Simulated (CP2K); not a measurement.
# Near-edge X-ray absorption of 3-hydroxypyridine by TDDFT

Where do the core excitations of 3-hydroxypyridine lie (C K edge), and which settings decide that?

Method: linear-response TDDFT with core-valence separation, all-electron GAPW, in CP2K 2026.2.

## 1. Set-up

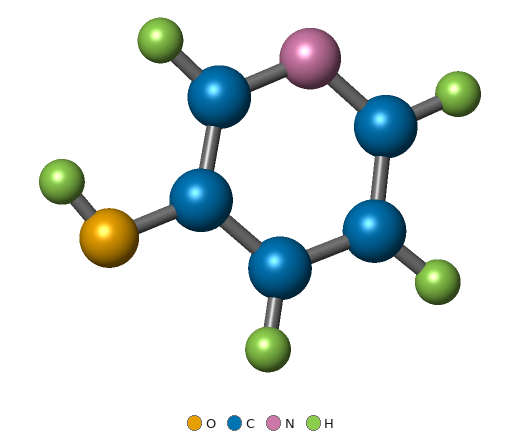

Start, viewed from a free direction; oxygen orange, carbon blue, nitrogen pink, hydrogen green.

Bond lengths: O1–C2 1.362 Å, C2–C3 1.387 Å, C3–C4 1.392 Å, C4–C5 1.387 Å, C5–N6 1.352 Å, C2–C7 1.387 Å, N6–C7 1.353 Å, O1–H8 0.972 Å, C3–H9 1.086 Å, C4–H10 1.084 Å, C5–H11 1.086 Å, C7–H12 1.085 Å. Angles: O1–C2–C3 118.3°, O1–C2–C7 123.0°, C3–C2–C7 118.6°, C2–O1–H8 108.9°, C2–C3–C4 119.1°, C2–C3–H9 120.3°, C4–C3–H9 120.6°, C3–C4–C5 118.3°, C3–C4–H10 121.0°, C5–C4–H10 120.7°, C4–C5–N6 123.9°, C4–C5–H11 120.9°, N6–C5–H11 115.2°, C5–N6–C7 116.4°.

## 2. Geometry

The start structure is a rough guess, built from the bonding pattern.

run.inp reads:

```
&GLOBAL
  PROJECT mol
  RUN_TYPE GEO_OPT
  PRINT_LEVEL LOW
  PREFERRED_DIAG_LIBRARY SCALAPACK
&END GLOBAL
&MOTION
  &GEO_OPT
    OPTIMIZER BFGS
    MAX_ITER 60
    MAX_FORCE 6.0E-4
    MAX_DR 6.0E-3
    RMS_DR 3.0E-3
  &END GEO_OPT
&END MOTION
&FORCE_EVAL
  &DFT
    BASIS_SET_FILE_NAME BASIS_MOLOPT_UZH
    POTENTIAL_FILE_NAME POTENTIAL_UZH
    CHARGE 0
    &MGRID
      CUTOFF 320
      REL_CUTOFF 40
    &END MGRID
    &SCF
      EPS_SCF 1.0E-6
      MAX_SCF 60
    &END SCF
    &XC
      &XC_FUNCTIONAL PBE
      &END XC_FUNCTIONAL
    &END XC
  &END DFT
  &SUBSYS
    &CELL
      ABC 13 13 13
      PERIODIC XYZ
    &END CELL
    &TOPOLOGY
      &CENTER_COORDINATES
      &END CENTER_COORDINATES
    &END TOPOLOGY
    &COORD
      O     2.222700    0.728000   -0.374500
      C     0.969700    0.251400   -0.136400
      C    -0.111500    1.068000   -0.431100
      C    -1.399700    0.597000   -0.194100
      C    -1.547900   -0.678500    0.330600
      N    -0.512700   -1.496100    0.627400
      C     0.727000   -1.010600    0.386200
      H     2.871600    0.050200   -0.121100
      H     0.047100    2.060700   -0.841000
      H    -2.266700    1.209700   -0.413300
      H    -2.533700   -1.088400    0.532200
      H     1.534100   -1.691300    0.635200
    &END COORD
    &KIND O
      BASIS_SET TZV2P-MOLOPT-PBE-GTH-q6
      POTENTIAL GTH-PBE-q6
    &END KIND
    &KIND C
      BASIS_SET TZV2P-MOLOPT-PBE-GTH-q4
      POTENTIAL GTH-PBE-q4
    &END KIND
    &KIND N
      BASIS_SET TZV2P-MOLOPT-PBE-GTH-q5
      POTENTIAL GTH-PBE-q5
    &END KIND
    &KIND H
      BASIS_SET TZV2P-MOLOPT-PBE-GTH-q1
      POTENTIAL GTH-PBE-q1
    &END KIND
  &END SUBSYS
&END FORCE_EVAL
```

On the command line:

```console
OMP_NUM_THREADS=2 cp2k.psmp -i run.inp -o run.out
```

Numbers of over 12 decimals in the logs are rounded to 6 here.

Output:

```text
 [... set-up and first SCF ...]
    20 DIIS/Diag.  0.24E-06    1.4     0.00000036       -57.3639459201 -6.82E-13
  *** SCF run converged in    20 steps ***
  Electronic density on regular grids:        -35.9999999574        0.0000000426
  Core density on regular grids:               35.9999999977       -0.0000000023
  Total charge density on r-space grids:        0.0000000403
  Total charge density g-space grids:           0.0000000403
  Overlap energy of the core charge distribution:               2.64571e-06
[...]
Total charge density on r-space grids:        0.0000000561
  Total charge density g-space grids:           0.0000000561
  Overlap energy of the core charge distribution:               2.21653e-06
  Self energy of the core charge distribution:               -140.079278
  Core Hamiltonian energy:                                     42.434436
  Hartree energy:                                              56.766745
  Exchange-correlation energy:                                -16.487090
  Total energy:                                               -57.365184
 ENERGY| Total FORCE_EVAL ( QS ) energy [hartree]            -57.365184
```

Wall time 2.4 min (2 threads of Arm Neoverse V1, shared host); peak memory 1.2 GiB.

The optimisation converged. Bond lengths (Å): O1–C2 1.377, C2–C3 1.398, C2–C7 1.404, C3–C4 1.393, C4–C5 1.400, C5–N6 1.345, N6–C7 1.342, O–H 0.974, C–H 1.089 to 1.096.

## 3. C K edge, PBEh(45%), aug-cc-pVDZ

One atom of each bonding pattern is excited: C2 (bonded to 2 C and O), C3 (bonded to 2 C and H), C4 (bonded to 2 C and H), C5 (bonded to C, N and H) and C7 (bonded to C, N and H).

run.inp reads:

```
&GLOBAL
  PROJECT mol
  RUN_TYPE ENERGY
  PRINT_LEVEL LOW
  PREFERRED_DIAG_LIBRARY SCALAPACK
&END GLOBAL
&FORCE_EVAL
  &DFT
    BASIS_SET_FILE_NAME EMSL_BASIS_SETS
    POTENTIAL_FILE_NAME POTENTIAL
    AUTO_BASIS RI_XAS MEDIUM
    CHARGE 0
    &MGRID
      CUTOFF 300
      REL_CUTOFF 50
      NGRIDS 5
    &END MGRID
    &QS
      METHOD GAPW
    &END QS
    &POISSON
      PERIODIC NONE
      PSOLVER WAVELET
    &END POISSON
    &SCF
      SCF_GUESS ATOMIC
      EPS_SCF 1.0E-07
      MAX_SCF 60
    &END SCF
    &XC
      &XC_FUNCTIONAL
        &HYB_GGA_XC_PBEH
          _BETA 0.45
        &END HYB_GGA_XC_PBEH
      &END XC_FUNCTIONAL
      &HF
        FRACTION 0.45
        &MEMORY
          MAX_MEMORY 4800
        &END MEMORY
      &END HF
    &END XC
    &XAS_TDP
      &DONOR_STATES
        DEFINE_EXCITED BY_INDEX
        ATOM_LIST 2 3 4 5 7
        STATE_TYPES 1s 1s 1s 1s 1s
        N_SEARCH 7
        LOCALIZE
      &END DONOR_STATES
      TAMM_DANCOFF T
      N_EXCITED 30
      GRID C 150 200
      &KERNEL
        RI_REGION 3
        &XC_FUNCTIONAL
          &HYB_GGA_XC_PBEH
            _BETA 0.45
          &END HYB_GGA_XC_PBEH
        &END XC_FUNCTIONAL
        &EXACT_EXCHANGE
          FRACTION 0.45
        &END EXACT_EXCHANGE
      &END KERNEL
    &END XAS_TDP
    &LOCALIZE
    &END LOCALIZE
  &END DFT
  &SUBSYS
    &CELL
      ABC 14 14 14
      PERIODIC NONE
    &END CELL
    &TOPOLOGY
      &CENTER_COORDINATES
      &END CENTER_COORDINATES
    &END TOPOLOGY
    &COORD
      O     2.239843    0.728267   -0.372301
      C     0.968537    0.255539   -0.135819
      C    -0.115649    1.084817   -0.436110
      C    -1.397670    0.596362   -0.192164
      C    -1.554666   -0.691262    0.333209
      N    -0.518172   -1.498529    0.620403
      C     0.714361   -1.021703    0.388744
      H     2.878792    0.039406   -0.115190
      H     0.056508    2.078978   -0.846754
      H    -2.271874    1.209938   -0.410061
      H    -2.549786   -1.093323    0.533415
      H     1.549777   -1.688491    0.632628
    &END COORD
    &KIND O
      BASIS_SET aug-cc-pVDZ
      POTENTIAL ALL
    &END KIND
    &KIND C
      BASIS_SET aug-cc-pVDZ
      POTENTIAL ALL
    &END KIND
    &KIND N
      BASIS_SET aug-cc-pVDZ
      POTENTIAL ALL
    &END KIND
    &KIND H
      BASIS_SET aug-cc-pVDZ
      POTENTIAL ALL
    &END KIND
  &END SUBSYS
&END FORCE_EVAL
```

Output:

```text
[banner, memory and clock lines left out]
 [... set-up lines ...]
 [... banner ...]
 TOTAL NUMBERS AND MAXIMUM NUMBERS
  Total number of            - Atomic kinds:                                   4
                             - Atoms:                                         12
                             - Shell sets:                                    81
                             - Shells:                                        88
                             - Primitive Cartesian functions:                154
                             - Cartesian basis functions:                    220
                             - Spherical basis functions:                    206
  Maximum angular momentum of the orbital basis functions:                     2
 SCF PARAMETERS         Density guess:                                    ATOMIC
                        max_scf:                                              60
                        max_scf_history:                                       0
                        max_diis:                                              4
                        eps_scf:                                        1.00E-07
                        eps_scf_history:                                0.00E+00
                        eps_diis:                                       1.00E-01
                        eps_eigval:                                     1.00E-05
                        level_shift [a.u.]:                             0.000000
                        Mixing method:                           DIRECT_P_MIXING
                        No outer SCF
 Extrapolation method: initial_guess
 Number of electrons:                                                         50
 Number of occupied orbitals:                                                 25
 Number of molecular orbitals:                                                25
 Number of orbital functions:                                                206
 Number of independent orbital functions:                                    206
 SCF WAVEFUNCTION OPTIMIZATION
  Step     Update method      Time    Convergence         Total energy    Change
     1 P_Mix/Diag. 0.40E+00   22.3     1.77683082      -325.3147459692 -3.25E+02
     2 P_Mix/Diag. 0.40E+00    4.2     1.04741998      -324.2179143987  1.10E+00
     3 P_Mix/Diag. 0.40E+00    4.2     0.62714187      -323.7154332971  5.02E-01
     4 P_Mix/Diag. 0.40E+00    4.2     0.37452572      -323.4734073402  2.42E-01
     5 P_Mix/Diag. 0.40E+00    4.2     0.22328521      -323.3503426982  1.23E-01
     6 P_Mix/Diag. 0.40E+00    4.3     0.13275296      -323.2847357859  6.56E-02
     7 P_Mix/Diag. 0.40E+00    4.2     0.07867761      -323.2484387168  3.63E-02
     8 DIIS/Diag.  0.19E-02    4.2     0.06233221      -323.2278083793  2.06E-02
     9 DIIS/Diag.  0.17E-03    4.2     0.00015163      -323.1986089773  2.92E-02
    10 DIIS/Diag.  0.11E-03    4.3     0.00038879      -323.1986090703 -9.30E-08
    11 DIIS/Diag.  0.10E-03    4.3     0.00010689      -323.1986091027 -3.24E-08
    12 DIIS/Diag.  0.80E-05    4.2     0.00003114      -323.1986091158 -1.30E-08
    13 DIIS/Diag.  0.73E-05    4.2     0.00000695      -323.1986091159 -1.86E-10
    14 DIIS/Diag.  0.37E-05    4.2     0.00000192      -323.1986091160 -5.26E-11
    15 DIIS/Diag.  0.14E-05    4.2     0.00000138      -323.1986091160 -1.21E-11
    16 DIIS/Diag.  0.62E-06    4.2     0.00000048      -323.1986091160 -3.58E-12
    17 DIIS/Diag.  0.60E-06    4.2     0.00000019      -323.1986091160 -2.27E-13
    18 DIIS/Diag.  0.77E-07    4.2     0.00000009      -323.1986091160  3.41E-13
  *** SCF run converged in    18 steps ***
  Electronic density on regular grids:        -36.9599060601       13.0400939399
  Core density on regular grids:               50.0000000000       -0.0000000000
  Hard and soft densities (Lebedev):         -263.1714789308     -250.1313844351
  Total Rho_soft + Rho1_hard - Rho1_soft      -50.0000005559
  Total charge density (r-space):              -0.0000005559
  Total Rho_soft + Rho0_soft (g-space):        -0.0000006333
  Overlap energy of the core charge distribution:               8.71604e-06
  Self energy of the core charge distribution:               -273.325800
  Core Hamiltonian energy:                                    -48.254999
  Hartree energy:                                              99.966379
  Exchange-correlation energy:                                -10.099530
  Hartree-Fock Exchange energy:                               -19.116398
  GAPW| Exc from hard and soft atomic rho1:                   -14.886396
  GAPW| local Eh = 1 center integrals:                        -57.481874
  Total energy:                                              -323.198609
  !===========================================================================!
  !                              XAS TDP                                      !
  !    Starting TDDFPT driven X-rays absorption spectroscopy calculations     !
  !===========================================================================!
  # Create and initialize the XAS_TDP environment
 LOCALIZE| The spread relative to a set of orbitals is computed
 LOCALIZE| Orbitals to be localized: Those with index between          1 and        7
 LOCALIZE| Spread defined by the Berry phase operator
[...]
[... set-up lines ...]
  XAS_TDP| Exact Exchange Kernel: Yes
  EXACT_EXCHANGE| Scale: 0.450
  EXACT_EXCHANGE| Potential : Coulomb
  EXACT_EXCHANGE| EPS_SCREENING: 1.0E-08
  XAS_TDP| Overlap matrix occupation:  1.00
  # Localizing core orbitals for better identification
    Spread Functional     sum_in -w_i ln(|z_in|^2)    sum_in w_i(1-|z_in|^2)
                          sum_in w_i(1-|z_in|^2)/n
    Initial Spread (Berry) :                 0.7255893801        0.7247539687
                                             0.1035362812
    Localization by iterative Jacobi rotation
    Localization  for spin   1 converged in      2 iterations
    Spread Functional     sum_in -w_i ln(|z_in|^2)    sum_in w_i(1-|z_in|^2)
                          sum_in w_i(1-|z_in|^2)/n
    Total Spread (Berry) :                   0.6165862411        0.6160569142
                                             0.0880081306
  # Diagonalize localized MOs wrt the KS matrix in the subspace of each excited
    atom for better donor state identification.
  # Assign the relevant subset of the    7  lowest energy MOs to excited atoms
                    Associated    Associated        Distance to   MO spread (Ang^2)
  Spin  MO index    atom index     atom kind    MO center (Ang)   -w_i ln(|z_ij|^2)
     1         3             2             C          1.016E-04           2.756E-02
     1         4             7             C          4.967E-05           2.757E-02
     1         5             5             C          6.334E-05           2.757E-02
     1         6             3             C          1.781E-05           2.757E-02
     1         7             4             C          1.048E-05           2.757E-02
  # Integrating the xc kernel on the atomic grids ...
      Excited atom, natoms in RI_REGION:
                 2                   10
                 3                    9
                 4                    9
                 5                    8
                 7                    9
  # Computing the RI 3-center Coulomb integrals ...
  # Computing the RI 3-center Exchange integrals for batch    1(/   3) of 2 atoms of kind: C
  # Start of calculations for donor state of type 1s for atom   4 of kind C
    The following localized MO(s) have been associated with the donor state(s)
    based on the overlap with the components of a minimal STO basis:
                                             Spin   MO index     overlap(sum)
                                                1          7          0.98039
    The next best overlap for spin 1 is 0.00000 for MO with index    1
    Mulliken population analysis retricted to the associated MO(s) yields:
                                                  Spin  MO index     charge
                                                     1         7      0.979
    Calculations done:
    First singlet XAS excitation energy (eV):                281.395764
  # Start of calculations for donor state of type 1s for atom   5 of kind C
    The following localized MO(s) have been associated with the donor state(s)
    based on the overlap with the components of a minimal STO basis:
                                             Spin   MO index     overlap(sum)
                                                1          5          0.98520
    The next best overlap for spin 1 is 0.00000 for MO with index    1
    Mulliken population analysis retricted to the associated MO(s) yields:
                                                  Spin  MO index     charge
                                                     1         5      0.984
    Calculations done:
    First singlet XAS excitation energy (eV):                281.904065
  # Computing the RI 3-center Exchange integrals for batch    2(/   3) of 1 atoms of kind: C
  # Start of calculations for donor state of type 1s for atom   7 of kind C
    The following localized MO(s) have been associated with the donor state(s)
    based on the overlap with the components of a minimal STO basis:
                                             Spin   MO index     overlap(sum)
                                                1          4          0.98545
    The next best overlap for spin 1 is 0.00000 for MO with index    1
    Mulliken population analysis retricted to the associated MO(s) yields:
                                                  Spin  MO index     charge
                                                     1         4      0.985
    Calculations done:
    First singlet XAS excitation energy (eV):                281.882649
  # Computing the RI 3-center Exchange integrals for batch    3(/   3) of 2 atoms of kind: C
  # Start of calculations for donor state of type 1s for atom   2 of kind C
    The following localized MO(s) have been associated with the donor state(s)
    based on the overlap with the components of a minimal STO basis:
                                             Spin   MO index     overlap(sum)
                                                1          3          0.98499
    The next best overlap for spin 1 is 0.00000 for MO with index    1
    Mulliken population analysis retricted to the associated MO(s) yields:
                                                  Spin  MO index     charge
                                                     1         3      0.984
    Calculations done:
    First singlet XAS excitation energy (eV):                283.180928
  # Start of calculations for donor state of type 1s for atom   3 of kind C
    The following localized MO(s) have been associated with the donor state(s)
    based on the overlap with the components of a minimal STO basis:
                                             Spin   MO index     overlap(sum)
                                                1          6          0.98056
    The next best overlap for spin 1 is 0.00000 for MO with index    1
    Mulliken population analysis retricted to the associated MO(s) yields:
                                                  Spin  MO index     charge
                                                     1         6      0.979
    Calculations done:
    First singlet XAS excitation energy (eV):                281.271882
  !===========================================================================!
  !     End of TDDFPT driven X-rays absorption spectroscopy calculations      !
  !===========================================================================!
 ENERGY| Total FORCE_EVAL ( QS ) energy [hartree]           -323.198609
```

The job ended after 2 min (2 threads; peak memory 2.5 GiB).

206 basis functions. The leading line of an atom is its first one with 35 % of the strongest within 2.5 eV of its lowest line over the strength cut. The first lines with a strength over 0.0015, states within 0.01 eV together:

| atom | energy (eV) | states | strength, one atom |
| --- | --- | --- | --- |
| C2 (bonded to 2 C and O) | 283.18 | 1 | 0.0608 |
|  | 286.04 | 1 | 0.0081 |
|  | 286.82 | 1 | 0.0092 |
|  | 287.20 | 1 | 0.0067 |
|  | 287.62 | 1 | 0.0022 |
|  | 287.92 | 1 | 0.0016 |
|  | 288.72 | 1 | 0.0018 |
| C3 (bonded to 2 C and H) | 281.27 | 1 | 0.0504 |
|  | 284.69 | 1 | 0.0109 |
|  | 285.21 | 1 | 0.0018 |
|  | 285.80 | 1 | 0.0032 |
|  | 286.20 | 1 | 0.0016 |
|  | 286.36 | 1 | 0.0020 |
|  | 286.53 | 1 | 0.0016 |
| C4 (bonded to 2 C and H) | 281.40 | 1 | 0.0510 |
|  | 283.28 | 1 | 0.0018 |
|  | 284.44 | 1 | 0.0120 |
|  | 286.07 | 1 | 0.0038 |
|  | 286.12 | 1 | 0.0047 |
|  | 287.18 | 1 | 0.0073 |
|  | 287.78 | 1 | 0.0019 |
| C5 (bonded to C, N and H) | 281.90 | 1 | 0.0536 |
|  | 283.48 | 1 | 0.0019 |
|  | 285.09 | 1 | 0.0104 |
|  | 286.12 | 1 | 0.0020 |
|  | 286.69 | 1 | 0.0019 |
|  | 286.87 | 1 | 0.0017 |
|  | 287.60 | 1 | 0.0045 |
| C7 (bonded to C, N and H) | 281.88 | 1 | 0.0489 |
|  | 284.04 | 1 | 0.0024 |
|  | 284.92 | 1 | 0.0119 |
|  | 285.99 | 1 | 0.0037 |
|  | 286.16 | 1 | 0.0040 |
|  | 286.79 | 2 | 0.0053 |
|  | 287.60 | 1 | 0.0039 |

On this uncorrected scale the thresholds (GW2X ionisation energy less its shift, from the run below) lie at C2 288.1, C3 286.6, C4 286.5, C5 286.9 and C7 287.1 eV; lines above them are discretised continuum.

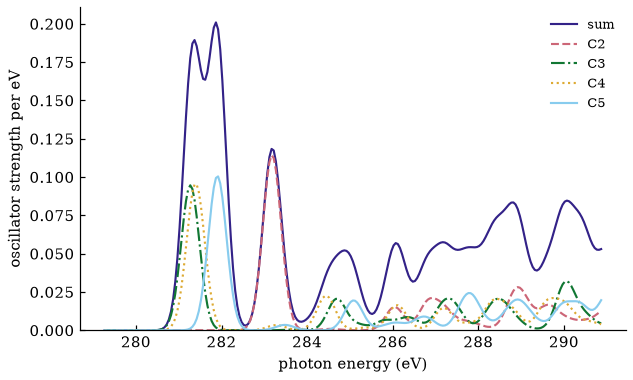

The C K spectrum of all atoms, Gaussian full width 0.5 eV.

[end of part 1 of 2]

[Banner, clock and machine lines of the logs are left out without a mark of their own.]

[Logs are printed without paths, hosts, clocks, repeated set-up lines and the standing remarks that a program may print on its own settings, such as how far it seeks lower states.]

[Hosts, paths, dates, database ids (printed as entryN), source tags and the programs' standing remarks are cut or masked in the printed files.]
